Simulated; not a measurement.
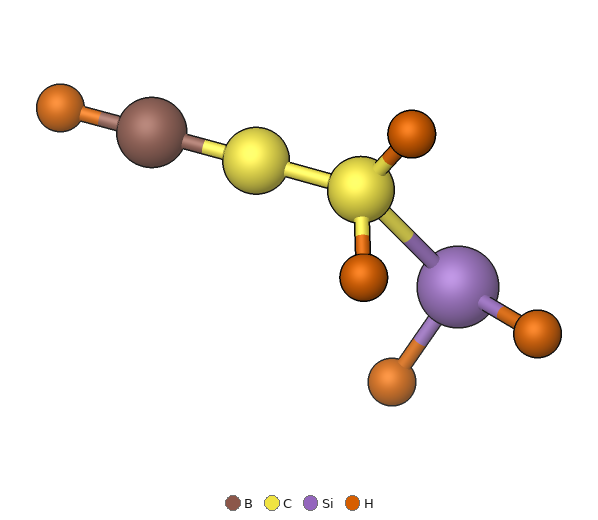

The computed structure is the end point of a PBE-D4/def2-SVP optimisation. No frequency run is at hand to confirm it as a minimum. Properties computed with RKS PBE-D4/def2-SVP.

**What is the dipole moment?**

2.08 D.

**What is the dispersion correction?**

−17.4 kJ/mol.

The run behind this (9 atoms in its input) needed 54 s of wall time on 2 threads of Intel Xeon at 2.5 GHz. The host was shared, so the time is rough. The program was a development build.
